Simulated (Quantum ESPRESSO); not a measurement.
## Run report: BeB, band-structure run

The run: band-structure run of BeB (F-43m, 2 atoms in the cell). Method and program: Kohn-Sham DFT of a periodic cell, PW91 with D2, PseudoDojo 0.4.1 SR PBE standard (Quantum ESPRESSO 7.5).

The structure was made by swapping elements on the sites of another compound; it need not be a known phase.

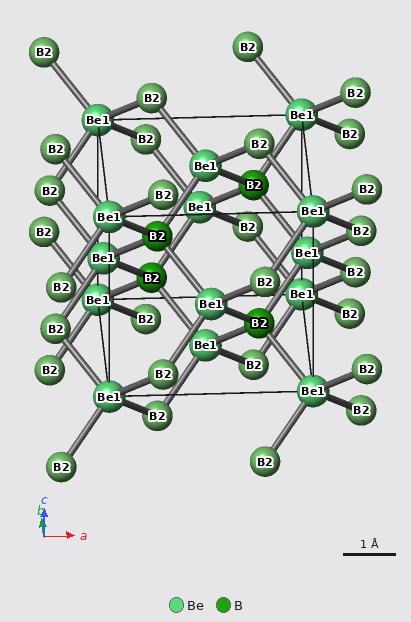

Figure 1. The structure as given in the input (ball-and-stick view of the cell 4 times as large as that of the calculation, set on its symmetry axes, seen at an oblique angle; neighbours outside the cell are drawn fainter; atoms are numbered from 1 in the order of the input). An atom can appear more than once, as a periodic image.

**The input**
```
&CONTROL
  calculation = 'scf'
  prefix = 'pwscf'
  outdir = './tmp'
  pseudo_dir = './pseudo'
  tprnfor = .true.
  tstress = .true.
  disk_io = 'low'
/
&SYSTEM
  ibrav = 0
  nat = 2
  ntyp = 2
  ecutwfc = 88
  nbnd = 12
  input_dft = 'pw91'
  occupations = 'smearing'
  smearing = 'gaussian'
  degauss = 0.00367493
  nspin = 2
  starting_magnetization(1) = 0.125
  starting_magnetization(2) = 0
  tot_magnetization = 60
  vdw_corr = 'grimme-d2'
/
&ELECTRONS
  conv_thr = 4d-10
  electron_maxstep = 75
  mixing_beta = 0.3
/
ATOMIC_SPECIES
Be     9.0122 Be.upf
B     10.8100 B.upf
CELL_PARAMETERS angstrom
   0.0000000000    1.9666366700    1.9666366700
   1.9666366700    0.0000000000    1.9666366700
   1.9666366700    1.9666366700    0.0000000000
ATOMIC_POSITIONS crystal
Be     0.0000000000    0.0000000000    0.0000000000
B      0.2500000000    0.2500000000    0.2500000000
K_POINTS automatic
12 12 12 0 0 0
```

Command:
```bash
OMP_NUM_THREADS=1 pw.x -in pw.in > pw.out
```

**Output**
```
This program is part of the open-source Quantum ESPRESSO suite
     for quantum simulation of materials; please cite
         "P. Giannozzi et al., J. Phys.:Condens. Matter 21 395502 (2009);
         "P. Giannozzi et al., J. Phys.:Condens. Matter 29 465901 (2017);
         "P. Giannozzi et al., J. Chem. Phys. 152 154105 (2020);
          URL
     in publications or presentations arising from this work. More details at

     IMPORTANT: XC functional enforced from input :
     Exchange-correlation= PW91
                           (   1   4   2   2   0   0   0)
     Any further DFT definition will be discarded
     Please, verify this is what you really want

     Message from routine  set_nelup_neldw :
     BEWARE: non-integer number of up and down electrons!

 %%%%%%%%%%%%%%%%%%%%%%%%%%%%%%%%%%%%%%%%%%%%%%%%%%%%%%%%%%%%%%%%%%%%%%%%%%%%%%
     Error in routine setup (1):
     too few spin up bands
 %%%%%%%%%%%%%%%%%%%%%%%%%%%%%%%%%%%%%%%%%%%%%%%%%%%%%%%%%%%%%%%%%%%%%%%%%%%%%%

     stopping ...
```

**What the run reported**

```csv
quantity,value
outcome,refused by the program
space group (tolerance 0.01 Å),F-43m (216)
hardware,"1 thread of AMD EPYC (Zen 5), 16 GiB of memory available, shared host"
```

Some settings of this run were drawn to be unusual or wrong (spin set to collinear (from off); order set to fm (from nm); fixed_moment set to 60). The program refused the input: “setup (1): too few spin up bands”

The PW91+D2 band structure behind this (2 atoms in its input) lasted 0.03 s of wall time on one thread of AMD EPYC 9R45 (Zen 5). The machine was shared with other jobs.
